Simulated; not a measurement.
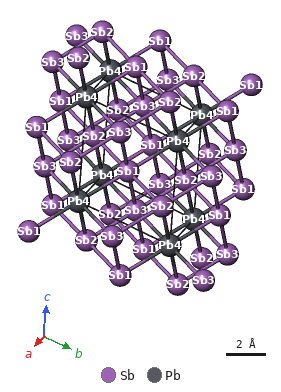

Starting structure of a crystal of Sb$_{3}$Pb (a generated structure, set up in Im-3m) (coarse preliminary run). The picture is a ball-and-stick view of the cell of the calculation, seen slightly off an axis.

Level of theory: DFT PBE, scalar-relativistic, plane waves, PAW.

The input:
```yaml
crystal:
  lattice:
    - [-3.11232262, 3.11232262, 3.11232262]
    - [3.11232262, -3.11232262, 3.11232262]
    - [3.11232262, 3.11232262, -3.11232262]
  atoms:
    - { symbol: Sb, position: [0.0, 0.5, 0.5] }
    - { symbol: Sb, position: [0.5, 0.0, 0.5] }
    - { symbol: Sb, position: [0.5, 0.5, 0.0] }
    - { symbol: Pb, position: [0.0, 0.0, 0.0] }
basis:
  ecutwfc: 420
kpoints:
  mp_grid: { grid: [4, 4, 4] }
hamiltonian:
  xc: pbe
scf:
  occupations: { method: gaussian, width: 0.1 }
  lower_state_search: "off"
output:
  forces: true
  stress: true
  eigenvalues: true
relax:
  adjacent_minimum: "off"
  f_tol: 0.04
  max_steps: 70
  cell: { stress_tol: 0.4 }
```

Command:
```bash
dft run input.yaml --threads 1 --pin off --max-ram 2048MiB --backend cpu --events-out ev --progress --plain --runs-dir out
```

> Where does the relaxation end?

Over 2 accepted moves (3 points after the start) the energy falls by 3.3 meV per atom. All forces vanish by symmetry, so only the cell relaxes. The pressure goes from 1.33 to −0.04 GPa. At 1 point the geometry stayed and the basis and grid were re-selected for the new cell (energy shift of 0.1 meV per atom at most each time). The atoms keep their places relative to the cell (all moves are under 0.005 Å). The volume changes by +2.8 %, with a = b = c 5.391 → 5.441 Å (+0.9 %). Among the contacts that change: Sb1–Sb2 3.112 → 3.141 Å, Sb1–Pb4 3.112 → 3.141 Å. The space group stays Im-3m (No. 229). Cost: 13 s on 1 thread of Intel(R) Xeon(R) Platinum 8259CL CPU @ 2.50GHz (Skylake/Cascade Lake) (shared host), peak memory 0.46 GiB.

Final geometry:

```
CELL_PARAMETERS angstrom
-3.14124 3.14124 3.14124
3.14124 -3.14124 3.14124
3.14124 3.14124 -3.14124
ATOMIC_POSITIONS crystal
Sb 0.00000 0.50000 0.50000
Sb 0.50000 0.00000 0.50000
Sb 0.50000 0.50000 0.00000
Pb 0.00000 0.00000 0.00000
```

The end point in the same view:

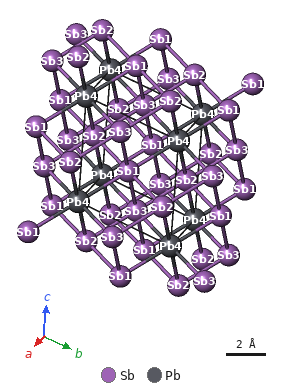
